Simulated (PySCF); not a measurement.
# RbNa at other levels of theory

Aim: see what other levels and later steps give for RbNa.

Method: each script names its method and basis; program: PySCF 2.14.0.

5 further runs of the same task are left out: 1 for a known fault of the program, 4 that didn't finish.

## (1) Starting geometry

RbNa: 2 atoms, charge 0, spin multiplicity 1.

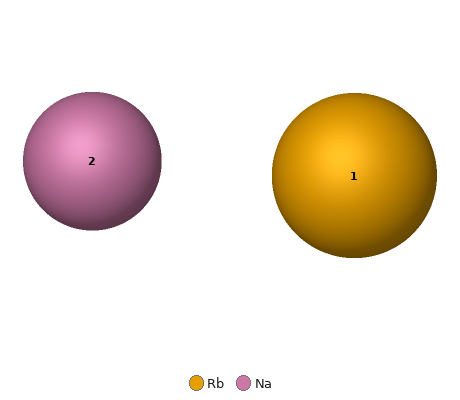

Start geometry, drawn with rubidium amber, sodium pink; atoms are numbered from 1 in the order of the file.

## (2) The run that the others are compared with

File input.py:

```python
from pyscf import gto, scf, mcscf

mol = gto.M(
    atom='Rb 0 0 0; Na 0 0 3.272',
    basis='crenbl',
    ecp={'Rb': 'crenbl', 'Na': 'crenbl'},
    charge=0,
    spin=0,
    verbose=3,
)
mf = scf.RHF(mol)
mf.kernel()
mc = mcscf.CASSCF(mf, 6, 8)
mc.kernel()
mc.analyze()
mf.dip_moment()
print('orbital energies (hartree):', mf.mo_energy[..., max(0, mol.nelec[1]-3):mol.nelec[0]+3].round(4))
```

The run is started by

```console
$ OMP_NUM_THREADS=1 python input.py
```

The program printed:

```text
converged SCF energy = -71.2212840129446
CASSCF energy = -71.2327566484558
CASCI E = -71.2327566484558  E(CI) = -16.1531952258438  S^2 = 0.0000000
Dipole moment(X, Y, Z, Debye): -0.00000,  0.00000, -4.17734
orbital energies (hartree): [-8.117e-01 -8.117e-01 -1.467e-01  4.000e-04  1.700e-02  1.700e-02]
```

It took 3.6 s on 1 thread of Arm Neoverse V2, shared host; peak memory 0.12 GiB.

Base result: E(SCF) = -71.221284 Eh, E(CAS) − E(SCF) = -0.01147 Eh, μ = 4.18 D (of the SCF density).

The bond length is a typed value, not an optimised one.

## (3) Geometry optimisation

Run 1 changes step after the SCF: casscf → optimize.

File input.py:

```python
from pyscf import gto, scf
from pyscf.geomopt.geometric_solver import optimize

mol = gto.M(
    atom='Rb 0 0 0; Na 0 0 3.272',
    basis='crenbl',
    ecp={'Rb': 'crenbl', 'Na': 'crenbl'},
    charge=0,
    spin=0,
    verbose=3,
)
mf = scf.RHF(mol)
mf.kernel()
mol_eq = optimize(mf, maxsteps=30)
print('optimised geometry (angstrom)')
print(mol_eq.tostring('raw'))
print('orbital energies (hartree):', mf.mo_energy[..., max(0, mol.nelec[1]-3):mol.nelec[0]+3].round(4))
```

The run is started by

```console
$ OMP_NUM_THREADS=1 python input.py
```

The program printed:

```text
converged SCF energy = -71.2212840129446
input.py

Current date and time:

#|     Arguments passed to driver run_optimizer():      |#
logIni                    <dir>
maxiter                   30
----------------------------------------------------------
Custom engine selected.
Bonds will be generated from interatomic distances less than 1.20 times sum of covalent radii
Creating artificial bond to isolated atom: 1-2
Creating artificial bond to isolated atom: 2-1
6 internal coordinates being used (instead of 6 Cartesians)
Internal coordinate system (atoms numbered from 1):
Distance 1-2
Translation-X 1-2
Translation-Y 1-2
Translation-Z 1-2
Rotation-A 1-2
Rotation-B 1-2
Rotation-C 1-2
> ===== Optimization Info: ====
> Job type: Energy minimization
> Maximum number of optimization cycles: 30
> Initial / maximum trust radius (Angstrom): 0.100 / 0.300
> Convergence Criteria:
> Will converge when all 5 criteria are reached:
>  |Delta-E| < 1.00e-06
>  RMS-Grad  < 3.00e-04
>  Max-Grad  < 4.50e-04
>  RMS-Disp  < 1.20e-03
>  Max-Disp  < 1.80e-03
> === End Optimization Info ===

Geometry optimization cycle 1
Cartesian coordinates (Angstrom)
 Atom        New coordinates             dX        dY        dZ
  Rb   0.000000   0.000000   0.000000    0.000000  0.000000  0.000000
  Na   0.000000   0.000000   3.272000    0.000000  0.000000  0.000000

WARN: Mole.unit (angstrom) is changed to Bohr

converged SCF energy = -71.2212840129473
--------------- RHF_Scanner gradients ---------------
         x                y                z
0 Rb     0.0000000000    -0.0000000000     0.0109027569
1 Na    -0.0000000000     0.0000000000    -0.0109027569
----------------------------------------------
cycle 1: E = -71.2212840129  dE = -71.2213  norm(grad) = 0.0154188
Step    0 : Gradient = 1.090e-02/1.090e-02 (rms/max) Energy = -71.2212840129
Hessian Eigenvalues: 5.00000e-02 5.00000e-02 5.00000e-02 ... 5.00000e-02 5.00000e-02 1.00000e-01

Geometry optimization cycle 2
Cartesian coordinates (Angstrom)
 Atom        New coordinates             dX        dY        dZ
  Rb  -0.000000   0.000000  -0.028847   -0.000000  0.000000 -0.028847
  Na   0.000000  -0.000000   3.300847    0.000000 -0.000000  0.028847
converged SCF energy = -71.2223931063958
--------------- RHF_Scanner gradients ---------------
         x                y                z
0 Rb     0.0000000000    -0.0000000000     0.0094594386
1 Na    -0.0000000000     0.0000000000    -0.0094594386
----------------------------------------------
cycle 2: E = -71.2223931064  dE = -0.00110909  norm(grad) = 0.0133777
Step    1 : Displace = 2.885e-02/2.885e-02 (rms/max) Trust = 1.000e-01 (=) Grad = 9.459e-03/9.459e-03 (rms/max) E (change) = -71.2223931064 (-1.109e-03) Quality = 1.866
Hessian Eigenvalues: 1.32381e-02 5.00000e-02 5.00000e-02 ... 5.00000e-02 5.00000e-02 5.00000e-02

Geometry optimization cycle 3
Cartesian coordinates (Angstrom)
 Atom        New coordinates             dX        dY        dZ
  Rb  -0.000000  -0.000000  -0.170269   -0.000000 -0.000000 -0.141421
  Na   0.000000   0.000000   3.442269    0.000000  0.000000  0.141421
converged SCF energy = -71.2258185283328
--------------- RHF_Scanner gradients ---------------
         x                y                z
0 Rb    -0.0000000000     0.0000000000     0.0036938347
1 Na     0.0000000000    -0.0000000000    -0.0036938347
----------------------------------------------
cycle 3: E = -71.2258185283  dE = -0.00342542  norm(grad) = 0.00522387
Step    2 : Displace = 1.414e-01/1.414e-01 (rms/max) Trust = 1.414e-01 (+) Grad = 3.694e-03/3.694e-03 (rms/max) E (change) = -71.2258185283 (-3.425e-03) Quality = 1.082
Hessian Eigenvalues: 1.07870e-02 5.00000e-02 5.00000e-02 ... 5.00000e-02 5.00000e-02 5.00000e-02

Geometry optimization cycle 4
Cartesian coordinates (Angstrom)
 Atom        New coordinates             dX        dY        dZ
  Rb  -0.000000   0.000000  -0.260873   -0.000000  0.000000 -0.090604
  Na   0.000000  -0.000000   3.532873    0.000000 -0.000000  0.090604
converged SCF energy = -71.2265948069657
--------------- RHF_Scanner gradients ---------------
         x                y                z
0 Rb    -0.0000000000    -0.0000000000     0.0009480182
1 Na     0.0000000000     0.0000000000    -0.0009480182
----------------------------------------------
cycle 4: E = -71.226594807  dE = -0.000776279  norm(grad) = 0.0013407
Step    3 : Displace = 9.060e-02/9.060e-02 (rms/max) Trust = 2.000e-01 (+) Grad = 9.480e-04/9.480e-04 (rms/max) E (change) = -71.2265948070 (-7.763e-04) Quality = 1.227
Hessian Eigenvalues: 8.01853e-03 5.00000e-02 5.00000e-02 ... 5.00000e-02 5.00000e-02 5.00000e-02

Geometry optimization cycle 5
Cartesian coordinates (Angstrom)
 Atom        New coordinates             dX        dY        dZ
  Rb  -0.000000   0.000000  -0.292155   -0.000000  0.000000 -0.031282
  Na   0.000000  -0.000000   3.564155    0.000000 -0.000000  0.031282
converged SCF energy = -71.2266586244733
--------------- RHF_Scanner gradients ---------------
         x                y                z
0 Rb    -0.0000000000    -0.0000000000     0.0001428790
1 Na     0.0000000000     0.0000000000    -0.0001428790
----------------------------------------------
cycle 5: E = -71.2266586245  dE = -6.38175e-05  norm(grad) = 0.000202061
Step    4 : Displace = 3.128e-02/3.128e-02 (rms/max) Trust = 2.828e-01 (+) Grad = 1.429e-04/1.429e-04 (rms/max) E (change) = -71.2266586245 (-6.382e-05) Quality = 1.139
Hessian Eigenvalues: 6.81003e-03 5.00000e-02 5.00000e-02 ... 5.00000e-02 5.00000e-02 5.00000e-02

Geometry optimization cycle 6
Cartesian coordinates (Angstrom)
 Atom        New coordinates             dX        dY        dZ
  Rb  -0.000000   0.000000  -0.297706   -0.000000  0.000000 -0.005551
  Na   0.000000  -0.000000   3.569706    0.000000 -0.000000  0.005551
converged SCF energy = -71.2266601934316
--------------- RHF_Scanner gradients ---------------
         x                y                z
0 Rb     0.0000000000     0.0000000000     0.0000070111
1 Na    -0.0000000000    -0.0000000000    -0.0000070111
----------------------------------------------
cycle 6: E = -71.2266601934  dE = -1.56896e-06  norm(grad) = 9.91516e-06
Step    5 : Displace = 5.551e-03/5.551e-03 (rms/max) Trust = 3.000e-01 (+) Grad = 7.011e-06/7.011e-06 (rms/max) E (change) = -71.2266601934 (-1.569e-06) Quality = 1.047
Hessian Eigenvalues: 6.47587e-03 5.00000e-02 5.00000e-02 ... 5.00000e-02 5.00000e-02 5.00000e-02

Geometry optimization cycle 7
Cartesian coordinates (Angstrom)
 Atom        New coordinates             dX        dY        dZ
  Rb  -0.000000   0.000000  -0.297992   -0.000000 -0.000000 -0.000286
  Na   0.000000  -0.000000   3.569992    0.000000  0.000000  0.000286
converged SCF energy = -71.226660197265
--------------- RHF_Scanner gradients ---------------
         x                y                z
0 Rb     0.0000000000    -0.0000000000     0.0000000005
1 Na    -0.0000000000     0.0000000000    -0.0000000005
----------------------------------------------
cycle 7: E = -71.2266601973  dE = -3.83343e-09  norm(grad) = 6.78108e-10
Step    6 : Displace = 2.865e-04/2.865e-04 (rms/max) Trust = 3.000e-01 (=) Grad = 4.795e-10/4.795e-10 (rms/max) E (change) = -71.2266601973 (-3.833e-09) Quality = 1.010
Hessian Eigenvalues: 6.47587e-03 5.00000e-02 5.00000e-02 ... 5.00000e-02 5.00000e-02 5.00000e-02
Converged! =D

    #| If this code has benefited your research, please support us by citing: |#
    #| Wang, L.-P.; Song, C.C. (2016) "Geometry optimization made simple with |#
    #| translation and rotation coordinates", J. Chem, Phys. 144, 214108.     |#
    #|                                     |#
optimised geometry (angstrom)
Rb         -0.00000000        0.00000000       -0.29799244
Na          0.00000000       -0.00000000        3.56999244
orbital energies (hartree): [-8.117e-01 -8.117e-01 -1.467e-01  4.000e-04  1.700e-02  1.700e-02]
```

Run time: 2.1 s. Hardware: 1 thread of Arm Neoverse V2, shared host; peak memory 0.14 GiB.

This run: at the starting geometry E(SCF) = -71.221284 Eh (no change), optimised bond 3.868 Å in 7 steps; the optimisation lowers the energy by 0.146 eV.

Relaxation path:

| step | energy from step 1 (hartree) |
| --- | --- |
| 1 | 0.000000 |
| 2 | -0.001109 |
| 3 | -0.004535 |
| 4 | -0.005311 |
| 5 | -0.005375 |
| 6 | -0.005376 |
| 7 | -0.005376 |

The bond:

| bond | before (Å) | after (Å) | change (Å) |
| --- | --- | --- | --- |
| Rb1–Na2 | 3.272 | 3.868 | +0.596 |

## (4) UHF

Run 2 changes SCF type: RHF → UHF.

File input.py:

```python
from pyscf import gto, scf, mcscf

mol = gto.M(
    atom='Rb 0 0 0; Na 0 0 3.272',
    basis='crenbl',
    ecp={'Rb': 'crenbl', 'Na': 'crenbl'},
    charge=0,
    spin=0,
    verbose=3,
)
mf = scf.UHF(mol)
mf.kernel()
mc = mcscf.CASSCF(mf, 6, 8)
mc.kernel()
mc.analyze()
mf.dip_moment()
print('orbital energies (hartree):', [e[max(0, n-3):n+3].round(4) for e, n in zip(mf.mo_energy, mol.nelec)])
```

The run is started by

```console
$ OMP_NUM_THREADS=1 python input.py
```

The program printed:

```text
converged SCF energy = -71.2212840129411  <S^2> = 5.9855765e-10  2S+1 = 1
CASSCF energy = -71.2327567138343
CASCI E = -71.2327567138343  E(CI) = -16.0797615123765  S^2 = 0.0000000
Dipole moment(X, Y, Z, Debye):  0.00000, -0.00000, -4.17739
orbital energies (hartree): [array([-8.117e-01, -8.117e-01, -1.467e-01,  4.000e-04,  1.700e-02,
        1.700e-02]), array([-8.117e-01, -8.117e-01, -1.467e-01,  4.000e-04,  1.700e-02,
        1.700e-02])]
```

Wall time 3.7 s (1 thread of Arm Neoverse V2, shared host).

Outcome: E(SCF) = -71.221284 Eh (no change), E(CAS) − E(SCF) = -0.01147 Eh, μ = 4.18 D (of the SCF density).

## (5) SCF alone

Run 3 changes step after the SCF: casscf → none.

input.py: that of step 2 with these lines changed.

```diff
@@ -1,2 +1,2 @@
-from pyscf import gto, scf, mcscf
+from pyscf import gto, scf
 
@@ -12,5 +12,2 @@
 mf.kernel()
-mc = mcscf.CASSCF(mf, 6, 8)
-mc.kernel()
-mc.analyze()
 mf.dip_moment()
```

The run is started by

```console
$ OMP_NUM_THREADS=1 python input.py
```

The program printed:

```text
converged SCF energy = -71.2212840129446
Dipole moment(X, Y, Z, Debye): -0.00000,  0.00000, -4.17734
orbital energies (hartree): [-8.117e-01 -8.117e-01 -1.467e-01  4.000e-04  1.700e-02  1.700e-02]
```

Run time: 0.57 s. Hardware: 1 thread of Arm Neoverse V2, shared host.

Outcome: E(SCF) = -71.221284 Eh (no change), μ = 4.18 D.

## (6) NEVPT2

Run 4 changes step after the SCF: casscf → nevpt2; active space: 8 electrons in 6 orbitals → 4 electrons in 4 orbitals.

input.py: that of step 2 with these lines changed.

```diff
@@ -1,2 +1,2 @@
-from pyscf import gto, scf, mcscf
+from pyscf import gto, scf, mcscf, mrpt
 
@@ -12,5 +12,6 @@
 mf.kernel()
-mc = mcscf.CASSCF(mf, 6, 8)
+mc = mcscf.CASSCF(mf, 4, 4)
 mc.kernel()
 mc.analyze()
+mrpt.NEVPT(mc).kernel()
 mf.dip_moment()
```

The run is started by

```console
$ OMP_NUM_THREADS=1 python input.py
```

The program printed:

```text
converged SCF energy = -71.2212840129446
CASSCF energy = -71.2327081970940
CASCI E = -71.2327081970940  E(CI) = -3.40688764017216  S^2 = 0.0000000
Sr    (-1)',   E = -0.00062999549837
Si    (+1)',   E = -0.00004253993222
Sijrs (0)  ,   E = -0.12986958306987
Sijr  (+1) ,   E = -0.00268560189479
Srsi  (-1) ,   E = -0.00948764317177
Srs   (-2) ,   E = -0.00271344728829
Sij   (+2) ,   E = -0.00002534465728
Sir   (0)' ,   E = -0.00166394169750
Nevpt2 Energy = -0.147118097210096
Dipole moment(X, Y, Z, Debye): -0.00000,  0.00000, -4.17734
orbital energies (hartree): [-8.117e-01 -8.117e-01 -1.467e-01  4.000e-04  1.700e-02  1.700e-02]
```

Wall time 1.8 s (1 thread of Arm Neoverse V2, shared host).

Outcome: E(SCF) = -71.221284 Eh (no change), E(CAS) − E(SCF) = -0.01142 Eh, NEVPT2 = -0.14712 Eh, μ = 4.18 D (of the SCF density).

## (7) All runs together

| run | E(SCF) (hartree) | from base (eV) | SCF dipole (D) | after the SCF |
| --- | --- | --- | --- | --- |
| base | -71.221284 | 0 | 4.18 | CASSCF correlation -0.312 eV |
| geometry optimisation | -71.221284 | 0.0000 | n/a | bond 3.868 Å, -0.146 eV |
| UHF | -71.221284 | 0.0000 | 4.18 | CASSCF correlation -0.312 eV |
| SCF alone | -71.221284 | 0.0000 | 4.18 | n/a |
| NEVPT2 | -71.221284 | 0.0000 | 4.18 | NEVPT2 correlation -4.314 eV (from the SCF energy, the CASSCF gain included) |

SCF columns refer to the geometry typed in the script.

Wall time on 1 thread of Arm Neoverse V2, shared host, start-up included: base 3.6 s; geometry optimisation 2.1 s; UHF 3.7 s; SCF alone 0.57 s; NEVPT2 1.8 s.

What this shows: No change of the SCF energy comes from UHF.
